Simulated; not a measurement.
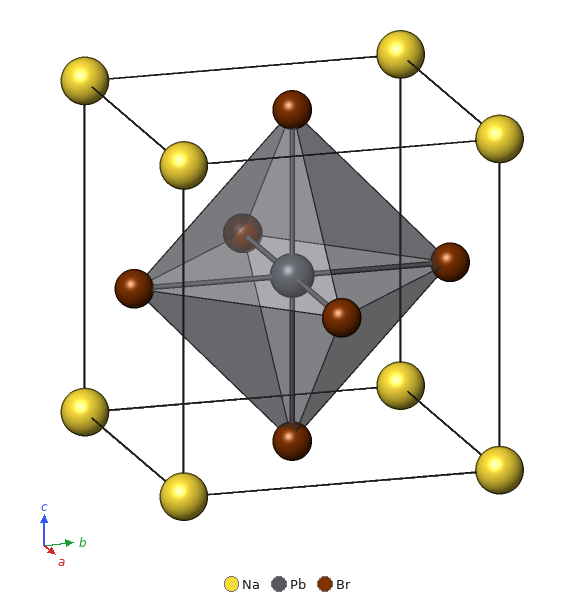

The image is a polyhedral drawing of a crystal, viewed slightly off an axis. The outline marks the conventional unit cell.

NaPbBr₃, space group P4/mmm (No. 123), a = 5.733 Å, b = 5.733 Å, c = 5.955 Å, α = 90.00°, β = 90.00°, γ = 90.00°. The starting point was a structure type filled with these elements by a generator (whether the compound takes this form wasn't checked). The cell was then strained or its atoms displaced on purpose. A calculation with the program used it as input.

This one geometry was computed with an electronic-structure code (DFT, plane waves, PAW) at three levels of theory: PBE, HSE06 and r2SCAN. It was relaxed with r2SCAN and then strained.

How does the band gap change with the level of theory?

Answer. PBE: a gap of 1.20 eV, indirect; r2SCAN: a gap of 1.56 eV, direct; HSE06: a gap of 1.78 eV, direct.

Collect the results in a table.

Answer.
| level | cutoff (eV) | k-mesh of the run's cell | gap (eV) | pressure (GPa) |
| --- | --- | --- | --- | --- |
| PBE | 420 | 4×4×4 | 1.20 | 1.8 |
| HSE06 | 420 | 4×4×4 | 1.78 | 1.4 |
| r2SCAN | 500 | 4×4×4 | 1.56 | 1.3 |

Gaps are taken on the k-mesh, the band path or extra points of each run.

Wall time of the runs with 5 atoms in the input: PBE single point, 4 s; r2SCAN single point, 9.4 s; HSE06 single point, 2.4 min. They ran on 4 threads of Arm Neoverse N1. The times give a sense of scale, and aren't a controlled comparison. The hosts were shared, and the program was a development build.
